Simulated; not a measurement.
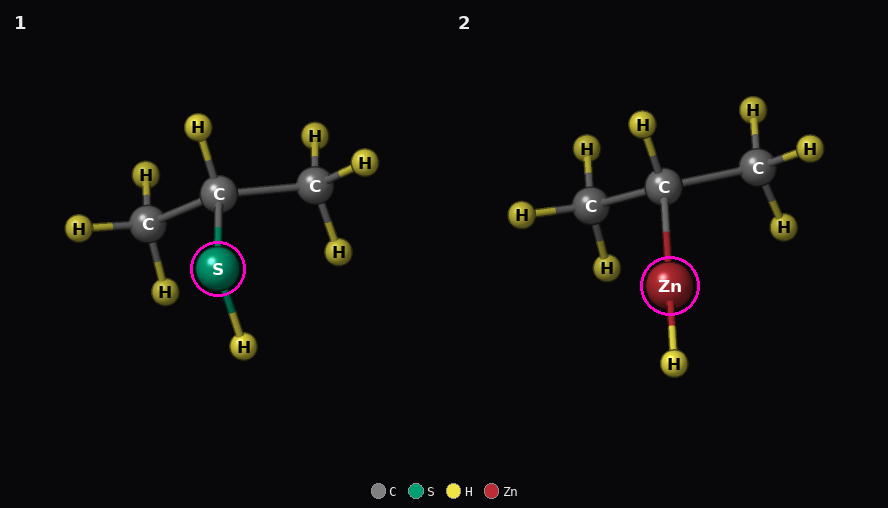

2 molecules with one skeleton, seen from the same side and at one scale; the atom that differs is circled. Each species is neutral and a spin singlet. Computed geometries: PBE0-D4/def2-TZVP optimisations, one conformation each. Properties computed with an electronic-structure code.

One atom differs, called X below: S in panel 1, Zn in panel 2. Their formulas are C3H8S (`CC(C)S`), C3H8Zn (`C[CH](C)[ZnH]`).

**In which is the dipole moment larger (PBE0-D4/def2-TZVP)?**

In panel 1 (X = S).

**In which is the angle C–X–H larger (PBE0-D4/def2-TZVP)?**

In panel 2 (X = Zn).

Give the values. With PBE0-D4/def2-TZVP: length of X–C (Å), length of X–H (Å), angle C–X–H (°), dipole moment (D), harmonic zero-point energy (kJ/mol). With ωB97M-V/def2-SVP: HOMO energy (Kohn–Sham orbital) (eV), HOMO–LUMO gap (eV).

```csv
quantity,1 (S),2 (Zn),2 − 1
length of X–C (Å),1.822,1.968,+0.146
length of X–H (Å),1.344,1.549,+0.205
angle C–X–H (°),96.4,180.0,+83.6
HOMO energy (Kohn–Sham orbital) (eV),−8.81,−8.76,+0.05
HOMO–LUMO gap (eV),11.79,10.81,−0.98
dipole moment (D),1.68,0.54,−1.14
harmonic zero-point energy (kJ/mol),270.6,259.0,−11.6
```

Timing: 6 timed runs behind this (inputs of 12 atoms) took 2.1 s to 2.4 min of wall time each (median 14 s), on 4 threads of Arm Neoverse V2 (where recorded). Some hosts were shared with other jobs. The program was a development build.
